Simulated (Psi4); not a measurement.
**Single-point calculation, with input and output: BOF**

- system: BOF, SMILES O=BF
- method: CCSD(T)/def2-SVP, RHF (Psi4 1.11)

The geometry comes from this level: PBE0-D4/def2-TZVP.

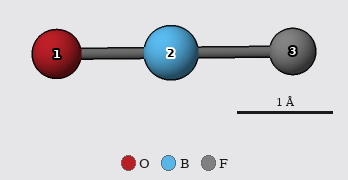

Figure 1. The input geometry (ball-and-stick view, seen at a tilt; atoms are numbered from 1 in the order of the input). Bond lengths as drawn: B–F 1.28 Å and B–O 1.21 Å.

Input file (bfo.py)
```python
import psi4

psi4.set_memory(1600000000)
psi4.set_num_threads(1)
psi4.set_output_file('output.dat', False)

geom = psi4.geometry("""
O      0.983100    -0.565100     0.479900
B      0.020300    -0.011600     0.009900
F     -1.003400     0.576800    -0.489800
symmetry c1
""")

psi4.set_options({
    'basis': 'def2-SVP',
    'scf_type': 'pk',
    'num_frozen_docc': 3,
    'soscf': True,
})

e = psi4.energy('ccsd(t)', molecule=geom)
print('E =', round(e, 9))
```

Run as:
```bash
python bfo.py
```

What the program printed
```
Psi4 1.11 release

   => Loading Basis Set <=

    Name: DEF2-SVP
    Role: ORBITAL
    Keyword: BASIS

         ---------------------------------------------------------
                                   SCF
                              RHF Reference
                        1 Threads,   1525 MiB Core
         ---------------------------------------------------------

  ==> Geometry <==

    Molecular point group: c1
    Full point group: C1

    Geometry (in Angstrom), charge = 0, multiplicity = 1:

       Center              X                  Y                   Z               Mass
    ------------   -----------------  -----------------  -----------------  -----------------
         O            0.000039578204    -0.000002129616     1.316131406534    15.994914619570
         B            0.000039578204    -0.000002129616     0.110210144594    11.009305360000
         F           -0.000056256230     0.000003027024    -1.171927262547    18.998403162730

  Running in c1 symmetry.

  Rotational constants: A = 933332776.82086  B =      0.31257  C =      0.31257 [cm^-1]
  Rotational constants: A = 27980612729509.00000  B =   9370.53045  C =   9370.53045 [MHz]
  Nuclear repulsion =   51.438950129702292

  Charge       = 0
  Multiplicity = 1
  Electrons    = 22
  Nalpha       = 11
  Nbeta        = 11

  ==> Algorithm <==

  SCF Algorithm Type is PK.
  DIIS enabled.
  MOM disabled.
  Fractional occupation disabled.
  Guess Type is SAD.
  Energy threshold   = 1.00e-08
  Density threshold  = 1.00e-08
  Integral threshold = 1.00e-12

  ==> Primary Basis <==

  Basis Set: DEF2-SVP
    Blend: DEF2-SVP
    Number of shells: 18
    Number of basis functions: 42
    Number of Cartesian functions: 45
    Spherical Harmonics?: true
    Max angular momentum: 2

  ==> Integral Setup <==

  Using in-core PK algorithm.
   Calculation information:
      Number of atoms:                   3
      Number of AO shells:              18
      Number of primitives:             36
      Number of atomic orbitals:        45
      Number of basis functions:        42

      Integral cutoff                 1.00e-12
      Number of threads:                 1

  Performing in-core PK
  Using 816312 doubles for integral storage.
  We computed 14407 shell quartets total.
  Whereas there are 14706 unique shell quartets.

  ==> DiskJK: Disk-Based J/K Matrices <==

    J tasked:                  Yes
    K tasked:                  Yes
    wK tasked:                  No
    Memory [MiB]:             1144
    Schwarz Cutoff:          1E-12

  Minimum eigenvalue in the overlap matrix is 1.4642619123E-02.
  Reciprocal condition number of the overlap matrix is 4.3037894926E-03.
    Using symmetric orthogonalization.

  ==> Pre-Iterations <==

  SCF Guess: Superposition of Atomic Densities via on-the-fly atomic UHF (no occupation information).

   -------------------------
    Irrep   Nso     Nmo
   -------------------------
     A         42      42
   -------------------------
    Total      42      42
   -------------------------

  ==> Iterations <==

                        Total Energy        Delta E     RMS |[F,P]|

   @RHF iter SAD:  -197.88836013501088   -1.97888e+02   0.00000e+00
   @RHF iter   1:  -198.79030811282789   -9.01948e-01   1.34675e-02 DIIS/ADIIS
   @RHF iter   2:  -198.83549056546136   -4.51825e-02   1.12691e-02 DIIS/ADIIS
   @RHF iter   3:  -198.91746671567390   -8.19762e-02   6.72802e-04 DIIS/ADIIS
   @RHF iter   4:  -198.91782385477052   -3.57139e-04   3.12390e-04 SOSCF, nmicro=5
   @RHF iter   5:  -198.91789742846018   -7.35737e-05   1.95142e-06 SOSCF, nmicro=5
   @RHF iter   6:  -198.91789743401023   -5.55005e-09   4.01606e-08 SOSCF, nmicro=5
   @RHF iter   7:  -198.91789743401171   -1.47793e-12   7.34288e-10 SOSCF, nmicro=conv
  Energy and wave function converged.

  ==> Post-Iterations <==

    Orbital Energies [Eh]
    ---------------------

    Doubly Occupied:

       1A    -26.380761     2A    -20.556376     3A     -7.727322
       4A     -1.679094     5A     -1.316639     6A     -0.850148
       7A     -0.764446     8A     -0.764446     9A     -0.629873
      10A     -0.521901    11A     -0.521901

    Virtual:

      12A      0.120610    13A      0.193475    14A      0.193475
      15A      0.319719    16A      0.445654    17A      0.445654
      18A      0.545140    19A      1.085252    20A      1.193036
      21A      1.193036    22A      1.195370    23A      1.258667
      24A      1.258667    25A      1.422274    26A      1.435262
      27A      1.435262    28A      1.519394    29A      1.570896
      30A      1.570896    31A      1.840928    32A      2.698200
      33A      3.032067    34A      3.032067    35A      3.295105
      36A      3.295105    37A      3.385985    38A      3.385985
      39A      3.958997    40A      3.964972    41A      3.964972
      42A      4.396779

    Final Occupation by Irrep:
              A
    DOCC [    11 ]
    NA   [    11 ]
    NB   [    11 ]

  @RHF Final Energy:  -198.91789743401171

   => Energetics <=

    Nuclear Repulsion Energy =             51.4389501297022917
    One-Electron Energy =                -377.2878809145262267
    Two-Electron Energy =                 126.9310333508122426
    Total Energy =                       -198.9178974340117065

Computation Completed

Properties will be evaluated at   0.000000,   0.000000,   0.000000 [a0]

Properties computed using the SCF density matrix

 Multipole Moments:

 ------------------------------------------------------------------------------------
     Multipole            Electronic (a.u.)      Nuclear  (a.u.)        Total (a.u.)
 ------------------------------------------------------------------------------------

 L = 1.  Multiply by 2.5417464519 to convert [e a0] to [Debye]
 Dipole X            :          0.0000392            0.0000155            0.0000548
 Dipole Y            :         -0.0000021           -0.0000008           -0.0000029
 Dipole Z            :         -1.9008072            1.0067641           -0.8940431
 Magnitude           :                                                    0.8940431

 ------------------------------------------------------------------------------------

	total time  =          1 seconds =       0.02 minutes
 MINTS: Wrapper to libmints.

   Calculation information:
      Number of threads:                 1
      Number of atoms:                   3
      Number of AO shells:              18
      Number of SO shells:              18
      Number of primitives:             36
      Number of atomic orbitals:        45
      Number of basis functions:        42

      Number of irreps:                  1
      Integral cutoff                 1.00e-12
      Number of functions per irrep: [  42 ]

 OEINTS: Overlap, kinetic, potential, dipole, and quadrupole integrals
         stored in file 35.

      Computing two-electron integrals...done
      Computed 253274 non-zero two-electron integrals.
        Stored in file 33.

	Wfn Parameters:
	--------------------
	Wavefunction         = CCSD_T
	Number of irreps     = 1
	Number of MOs        = 42
	Number of active MOs = 39
	AO-Basis             = NONE
	Semicanonical        = false
	Reference            = RHF
	Print Level          = 1

	IRREP	# MOs	# FZDC	# DOCC	# SOCC	# VIRT	# FZVR
	-----	-----	------	------	------	------	------
	 A	   42	    3	    8	    0	    31	    0
	Transforming integrals...
	IWL integrals will be deleted.
	(OO|OO)...
	Presorting SO-basis two-electron integrals.
	Sorting File: SO Ints (nn|nn) nbuckets = 1
	Constructing frozen core operators
	Starting first half-transformation.
	Sorting half-transformed integrals.
	First half integral transformation complete.
	Starting second half-transformation.
	Two-electron integral transformation complete.
	(OO|OV)...
	Starting second half-transformation.
	Two-electron integral transformation complete.
	(OO|VV)...
	Starting second half-transformation.
	Two-electron integral transformation complete.
	(OV|OO)...
	Starting first half-transformation.
	Sorting half-transformed integrals.
	First half integral transformation complete.
	Starting second half-transformation.
	Two-electron integral transformation complete.
	(OV|OV)...
	Starting second half-transformation.
	Two-electron integral transformation complete.
	(OV|VV)...
	Starting second half-transformation.
	Two-electron integral transformation complete.
	(VV|OO)...
	Starting first half-transformation.
	Sorting half-transformed integrals.
	First half integral transformation complete.
	Starting second half-transformation.
	Two-electron integral transformation complete.
	(VV|OV)...
	Starting second half-transformation.
	Two-electron integral transformation complete.
	(VV|VV)...
	Starting second half-transformation.
	Two-electron integral transformation complete.
	Frozen core energy     =   -182.44529936731050

	Size of irrep 0 of <ab|cd> integrals:      0.924 (MW) /      7.388 (MB)
	Total:                                     0.924 (MW) /      7.388 (MB)

	Size of irrep 0 of <ia|bc> integrals:      0.238 (MW) /      1.907 (MB)
	Total:                                     0.238 (MW) /      1.907 (MB)

	Size of irrep 0 of tijab amplitudes:       0.062 (MW) /      0.492 (MB)
	Total:                                     0.062 (MW) /      0.492 (MB)

	Nuclear Rep. energy          =     51.43895012970229
	SCF energy                   =   -198.91789743401171
	One-electron energy          =   -121.72619982684827
	Two-electron energy          =     53.81465163044523
	Reference energy             =   -198.91789743401125

	total time  =          0 seconds =       0.00 minutes
            **************************
            *                        *
            *        CCENERGY        *
            *                        *
            **************************

    Nuclear Rep. energy (wfn)     =   51.438950129702292
    SCF energy          (wfn)     = -198.917897434011707
    Reference energy    (file100) = -198.917897434011252

    Input parameters:
    -----------------
    Wave function   =     CCSD_T
    Reference wfn   =     RHF
    Brueckner       =     No
    Memory (Mbytes) =     1600.0
    Maxiter         =     50
    R_Convergence   =     1.0e-07
    E_Convergence   =     1.0e-06
    Restart         =     Yes
    DIIS            =     Yes
    AO Basis        =     NONE
    ABCD            =     NEW
    Cache Level     =     2
    Cache Type      =     LOW
    Print Level     =     1
    Num. of threads =     1
    # Amps to Print =     10
    Print MP2 Amps? =     No
    Analyze T2 Amps =     No
    Print Pair Ener =     No
    Local CC        =     No
    SCS-MP2         =     False
    SCSN-MP2        =     False
    SCS-CCSD        =     False

MP2 correlation energy -0.4440181283067975
                Solving CC Amplitude Equations
                ------------------------------
  Iter             Energy              RMS        T1Diag      D1Diag    New D1Diag    D2Diag
  ----     ---------------------    ---------   ----------  ----------  ----------   --------
     0        -0.444018128306797    0.000e+00    0.000000    0.000000    0.000000    0.131206
     1        -0.432213963400788    6.986e-02    0.014803    0.038009    0.038009    0.126032
     2        -0.443124916250312    2.620e-02    0.014013    0.036012    0.036012    0.134655
     3        -0.446657601136796    1.077e-02    0.016883    0.043584    0.043584    0.139018
     4        -0.446438807649580    1.865e-03    0.017167    0.044397    0.044397    0.139631
     5        -0.446423247200817    6.530e-04    0.017236    0.044607    0.044607    0.139835
     6        -0.446436509768441    1.760e-04    0.017255    0.044677    0.044677    0.139903
     7        -0.446434924161465    4.351e-05    0.017254    0.044678    0.044678    0.139906
     8        -0.446434249035815    1.016e-05    0.017253    0.044678    0.044678    0.139907
     9        -0.446434508775024    3.398e-06    0.017254    0.044679    0.044679    0.139908
    10        -0.446434323315278    1.013e-06    0.017254    0.044679    0.044679    0.139908
    11        -0.446434346468223    2.882e-07    0.017254    0.044679    0.044679    0.139908
    12        -0.446434327933875    8.380e-08    0.017254    0.044679    0.044679    0.139908

    Iterations converged.

    Largest TIA Amplitudes:
              6   1         0.0274069288
              7   2        -0.0274069280
              3   1         0.0217160098
              4   2        -0.0217160093
              6   5         0.0180300936
              7   4        -0.0180300935
              4   1        -0.0143091563
              3   2        -0.0143091560
              5   0         0.0122572495
              5   6         0.0104378034

    Largest TIjAb Amplitudes:
      6   6   1   1        -0.0533648442
      7   7   2   2        -0.0533648422
      6   7   1   2         0.0371080214
      7   6   2   1         0.0371080214
      6   6  11  11        -0.0254563112
      7   7  12  12        -0.0254563111
      6   6   1   5        -0.0243237776
      6   6   5   1        -0.0243237776
      7   7   2   4        -0.0243237767
      7   7   4   2        -0.0243237767

    SCF energy       (wfn)                    = -198.917897434011707
    Reference energy (file100)                = -198.917897434011252

    Opposite-spin MP2 correlation energy      =   -0.321201483173730
    Same-spin MP2 correlation energy          =   -0.122816645133067
    Singles MP2 correlation energy            =   -0.000000000000000
    MP2 correlation energy                    =   -0.444018128306797
      * MP2 total energy                      = -199.361915562318046

    Opposite-spin CCSD correlation energy     =   -0.340314053377403
    Same-spin CCSD correlation energy         =   -0.106120274556472
    Singles CCSD correlation energy           =    0.000000000000000
    CCSD correlation energy                   =   -0.446434327933875
      * CCSD total energy                     = -199.364331761945124

            **************************
            *                        *
            *        CCTRIPLES       *
            *                        *
            **************************

    Wave function   =    CCSD_T
    Reference wfn   =      RHF

    Nuclear Rep. energy (wfn)                =   51.438950129702292
    SCF energy          (wfn)                = -198.917897434011707
    Reference energy    (file100)            = -198.917897434011252
    CCSD energy         (file100)            =   -0.446434327933875
    Total CCSD energy   (file100)            = -199.364331761945124

    Number of ijk index combinations:              120
    Approx. words needed per explicit thread:          119164
    Number of threads for explicit ijk threading:    1

    MKL num_threads set to 1 for explicit threading.

    (T) energy                                =   -0.011404990709235
      * CCSD(T) total energy                  = -199.375736752654348
```

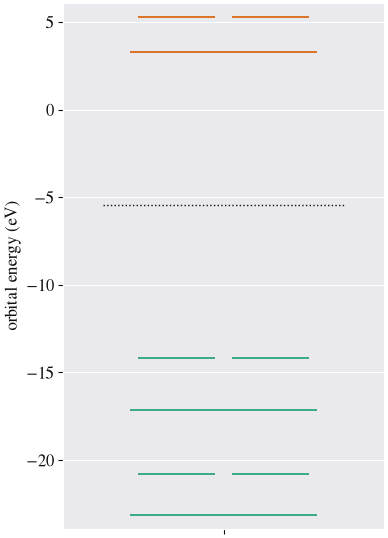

Figure 2. Orbital energies near the frontier (SCF reference); the dotted line parts filled from empty levels, and levels within 0.02 eV of each other stand side by side. Highest filled −14.20 eV, lowest empty 3.28 eV, 17.48 eV apart.

Key numbers

- outcome: converged
- total energy: −199.375737 hartree
- SCF energy: −198.917897 hartree
- MP2 energy: −199.361916 hartree
- CCSD energy: −199.364332 hartree
- correlation energy: −0.457839 hartree
- (T) correction: −0.011405 hartree
- basis functions: 42
- T1 diagnostic: 0.017
- HOMO of the SCF reference: −14.20 eV
- LUMO of the SCF reference: 3.28 eV
- hardware: 1 thread of AMD EPYC (Zen 3), 64 GiB of memory available, shared host
- wall time: 9 s
- peak memory: 0.19 GiB
